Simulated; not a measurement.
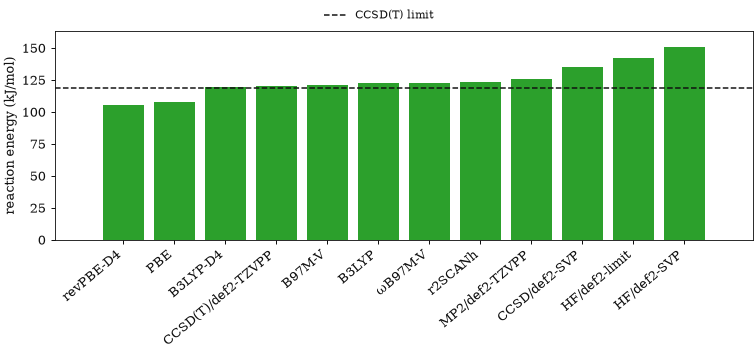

Electronic reaction energy of BNH₃OF (NB(O)F) + SiH₄O (O[SiH3]) → BSiH₄O₂F (O[SiH2]B(O)F) + NH₃ (N) (SMILES in brackets) at several levels (functionals in def2-TZVPP unless a basis is named), isolated molecules at PBE0-D4 triple-zeta geometries, minima by their frequencies, no zero-point or thermal terms. The line is frozen-core CCSD(T) at the basis limit (MP2 extrapolated from triple and quadruple zeta, plus CCSD(T) less MP2 in a smaller set). No dispersion term is added to PBE, B3LYP and r2SCANh. The distance of CCSD(T)/def2-TZVPP, MP2/def2-TZVPP, CCSD/def2-SVP and HF/def2-SVP to the limit includes basis error.

Q: Which level comes closest to the line (CCSD(T) limit), and which misses most?

A: Closest B3LYP-D4 (119.7 kJ/mol), against 119.0 kJ/mol; farthest HF/def2-SVP (151.0 kJ/mol).

Q: What range do the values span, the line included?

A: From 105.6 kJ/mol (revPBE-D4) to 151.0 kJ/mol (HF/def2-SVP).

Note: one conformer of each flexible molecule.
